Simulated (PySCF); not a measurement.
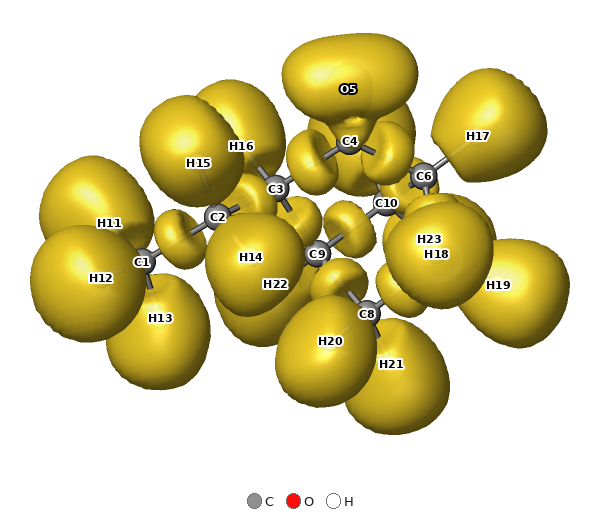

Figure. C9H14O. Isosurface of the electron localisation function at 0.75 (yellow), seen at a tilt. Core shells and regions of very low density are left out.

Geometry: GFN2-xTB.

Method: wB97X-D/pcSseg-1, SCF density, in a chloroform solvent model, non-relativistic (PySCF 2.14.0).

Input

```
{"job": {"xc": "wB97X-D", "basis": "pcSseg-1", "solvent": "chloroform", "kind": "nmr", "pop": true}, "charge": 0, "multiplicity": 1}
C      2.856478     0.290915    -0.057247
C      1.699558    -0.218554     0.792784
C      0.541334    -0.747830    -0.053189
C     -0.593757    -1.301685     0.797511
O     -0.491841    -2.004518     1.766466
C     -1.861834    -0.729885     0.202442
C     -1.861501     0.734150     0.692837
C     -0.768204     1.396418    -0.167527
C     -0.207035     0.224410    -0.980405
C     -1.482343    -0.572185    -1.268751
H      3.214508    -0.489291    -0.725489
H      3.682004     0.601534     0.578750
H      2.549079     1.143817    -0.657861
H      1.349710     0.576710     1.452802
H      2.041883    -1.036822     1.429734
H      0.924957    -1.577999    -0.659250
H     -2.766088    -1.282335     0.444847
H     -1.647196     0.793157     1.759863
H     -2.837814     1.186296     0.519518
H     -0.007323     1.892374     0.430717
H     -1.197989     2.140746    -0.838828
H      0.369799     0.528802    -1.852015
H     -2.220341    -0.005166    -1.833517
H     -1.297778    -1.523296    -1.766633
```

Launched as:

```sh
OMP_NUM_THREADS=1 python ens_run.py task.json out
```

Question: Identify the bonds, lone pairs and shells in this picture.

Answer: The ELF exceeds this value in ten regions between bonded C–C atoms (shared pairs), 14 regions around hydrogen nuclei and one region on O in which the atom's valence shell and bonds are merged.

Values along some short contacts:
C–O (1.20 Å): the ELF peaks at about 0.85 between the atoms (a short, multiple covalent bond). C–C (1.51 Å): the ELF peaks at about 0.95 between the atoms: a shared electron pair.

The wB97X-D/pcSseg-1 NMR shielding run behind this (24 atoms in its input) took 86 s of wall time on one thread of Arm Neoverse V1, with a peak memory of 1.4 GiB. The host was shared, so the time is rough.
